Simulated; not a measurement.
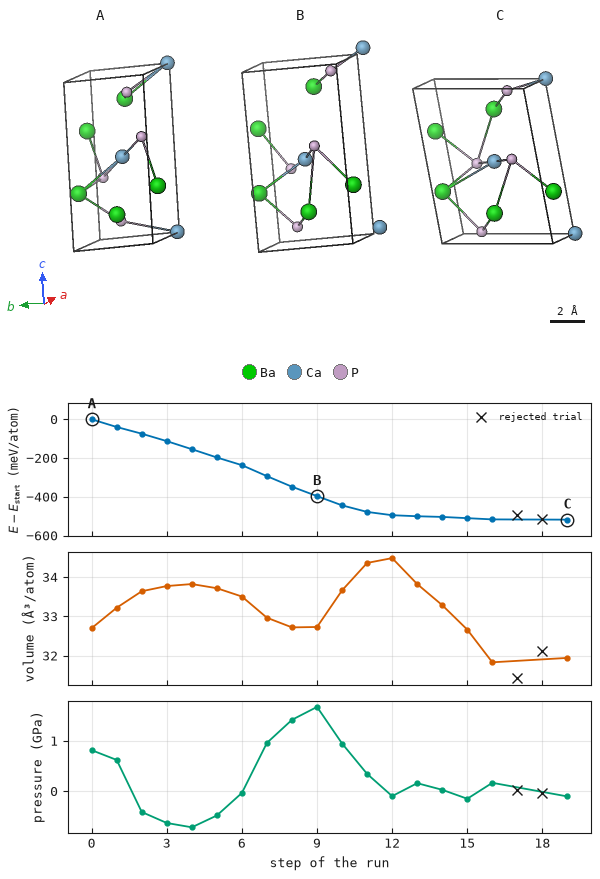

Frames of a relaxation of crystalline Ba2CaP2 (built on the Bi2SeO2-139 type type), marked on the history of the run. Style: ball-and-stick. Shown: the cell of the calculation, reduced to other axes, from a free direction. Lengths and directions refer to the drawn axes.

Case: shaken.

Method: DFT, PBEsol, plane waves, PAW.

The input:
```yaml
crystal:
  lattice:
    - [-5.6384603815, 5.7243553868, 10.2536926655]
    - [2.83343679, -2.8617142531, 5.1343669423]
    - [2.7764990079, 2.8189830702, -5.1265927263]
  atoms:
    - { symbol: Ba, position: [0.1838224717, 0.3420750484, 0.0089307865] }
    - { symbol: Ba, position: [0.3204893636, 0.6377154231, -0.03856745] }
    - { symbol: Ca, position: [0.002463866, -0.0120274903, 0.0088219165] }
    - { symbol: P, position: [0.1166986451, 0.7682378039, 0.4917829421] }
    - { symbol: P, position: [0.3712758369, 0.2506523704, 0.4975640727] }
    - { symbol: Ba, position: [0.6659511673, 0.322692368, -0.0463817708] }
    - { symbol: Ba, position: [0.8283326301, 0.6157983772, -0.0434835974] }
    - { symbol: Ca, position: [0.5034006756, -0.0041682854, -0.0142608633] }
    - { symbol: P, position: [0.6293908446, 0.7642470532, 0.5046407995] }
    - { symbol: P, position: [0.885955141, 0.2721678434, 0.5064161471] }
kpoints:
  mp_grid: { grid: [4, 4, 4] }
hamiltonian:
  xc: pbesol
scf:
  occupations: { method: fermi_dirac, width: 0.05 }
relax:
  f_tol: 0.01
  cell: {}
  max_steps: 120
output:
  write_density: true
  write_potential: true
  elf: true
  volumetric_format: npy
```

Launched with:
```bash
dft run input.yaml --threads 2 --pin off --max-ram 2211MiB --backend cpu --events-out ev --progress --plain --runs-dir out
```

Describe the path.

The run was cut off at its time limit before the relaxation converged, so the last structure is only a point on the way. After 17 accepted moves (19 points after the start) the energy has fallen by 518 meV per atom. Largest force component: 1.1 eV/Å at the start, 0.11 eV/Å at the end. The pressure goes from 0.82 to −0.10 GPa. The line search rejected the trial steps at points 17, 18 of the run. P5 moves most relative to the cell: 1.23 Å along [0 −3 2]. Largest moves by element: P 1.23 Å, Ba 0.38 Å, Ca 0.22 Å. Cell: a 5.610 → 4.572 Å (−18.5 %), b 6.476 → 7.948 Å (+22.7 %), c 10.304 → 9.614 Å (−6.7 %), α 85.5° → 75.8°, β 74.9° → 76.4°, γ 64.9° → 73.5°. Volume −2.3 %. Among the contacts that change: Ca3–P4 3.594 → 5.838 Å, P5–Ba7 5.098 → 3.501 Å, P4–Ba6 5.024 → 3.505 Å, Ba1–P9 5.011 → 3.494 Å. New bonds form: Ba1–P9 (5.01 → 3.49 Å), Ba2–P10 (4.84 → 3.49 Å), P4–Ba6 (5.02 → 3.50 Å), P5–Ba7 (5.10 → 3.50 Å). Among the angles between lasting bonds that change: P5–Ba2–P5 143.7° → 95.4°, Ba2–P5–Ba2 143.7° → 95.4°, Ba6–P9–Ba6 142.7° → 95.1°. Within 0.06 Å the space group is P1 at the start and C2/m at the end; at a tighter tolerance small leftover displacements or strains of the cell lower it. Cost: 25 min on 2 threads of Intel(R) Xeon(R) Processor @ 2.50GHz (Skylake/Cascade Lake), on a shared host, peak memory 0.9 GiB. From step 0 to 9: P9 moves most (1.60 Å), energy −396 meV per atom. From step 9 to 19: P9 moves most (0.62 Å), volume −2.4 %, energy −121 meV per atom.

| step | E − E(0), meV/atom | largest force component, eV/Å | pressure, GPa | volume, Å³/atom | note |
| --- | --- | --- | --- | --- | --- |
| 0 | 0.00 | 1.1064 | 0.82 | 32.702 |  |
| 1 | -39.63 | 0.4086 | 0.62 | 33.221 |  |
| 2 | -74.18 | 0.4751 | -0.41 | 33.640 |  |
| 3 | -112.59 | 0.6430 | -0.63 | 33.773 |  |
| 4 | -154.19 | 0.6573 | -0.72 | 33.823 |  |
| 5 | -196.93 | 0.6442 | -0.48 | 33.717 |  |
| 6 | -236.61 | 0.5820 | -0.03 | 33.506 |  |
| 7 | -293.36 | 0.4724 | 0.96 | 32.966 |  |
| 8 | -347.83 | 0.4259 | 1.42 | 32.721 |  |
| 9 | -396.40 | 0.6342 | 1.68 | 32.731 |  |
| 10 | -444.10 | 0.5153 | 0.95 | 33.663 |  |
| 11 | -477.92 | 0.1921 | 0.34 | 34.360 |  |
| 12 | -494.88 | 0.1076 | -0.10 | 34.484 |  |
| 13 | -500.23 | 0.0867 | 0.16 | 33.823 |  |
| 14 | -503.73 | 0.0999 | 0.03 | 33.286 |  |
| 15 | -510.11 | 0.1391 | -0.15 | 32.664 |  |
| 16 | -516.51 | 0.1541 | 0.17 | 31.833 |  |
| 17 | -494.93 | 0.9642 | 0.02 | 31.421 | rejected |
| 18 | -515.09 | 0.2243 | -0.04 | 32.119 | rejected |
| 19 | -517.82 | 0.1148 | -0.10 | 31.945 |  |
